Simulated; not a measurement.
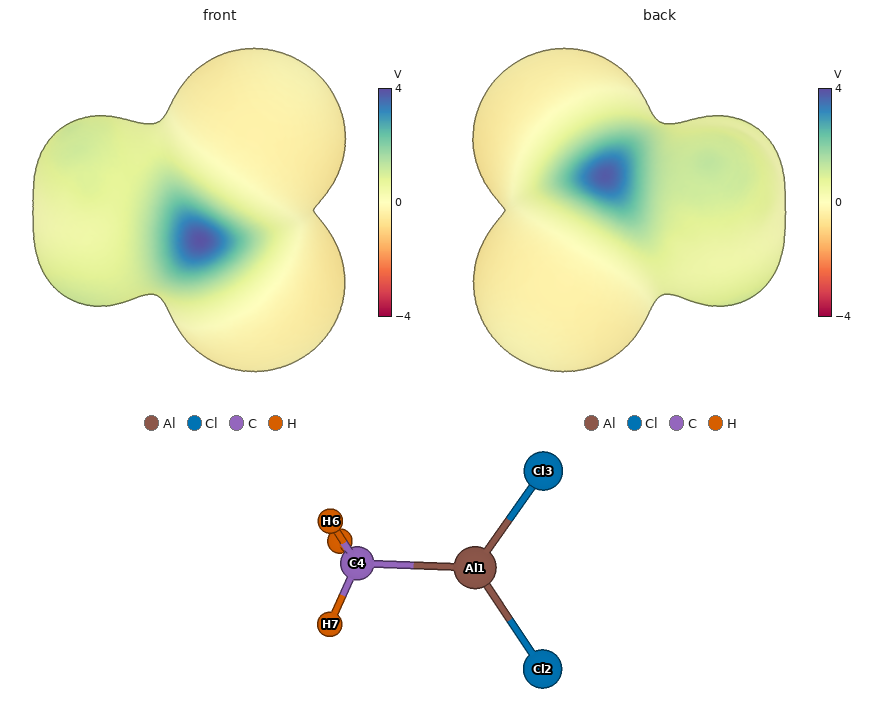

The picture shows: CH₃AlCl₂ (AlCl2Me). The electrostatic potential painted on the density surface at 0.002 e/bohr³, seen from the front and from behind; the colour scale runs from red (negative) to blue (positive). The bare structure is drawn below in the same view.

Geometry: PBE0-D4/def2-SVP.

Theory: RKS PBE0-D4/def2-TZVP.

```xyz
7

Al    0.4739    0.8288    0.0066
Cl    2.5718    0.8986    0.0279
Cl   -0.5124    2.6810   -0.0462
C    -0.4889   -0.8450    0.0134
H    -0.5761   -1.2285   -1.0170
H    -1.5079   -0.7257    0.4116
H     0.0396   -1.6092    0.6038
```

Describe the electrostatic potential map.

The most negative region (about −0.6 V, or −14 kcal/mol for a unit charge) lies over Cl2 and Cl3, the most positive (about +3.7 V, or +85 kcal/mol for a unit charge) over Al1.

Cost: the PBE0-D4/def2-TZVP single point behind this (7 atoms in its input) took 1.7 s on 4 threads of Arm Neoverse V2. The command was `dft run in.yaml --threads 4 --pin off --events-out ev --progress --plain --max-ram 3916MiB`. The host was shared, and the program was a development build.
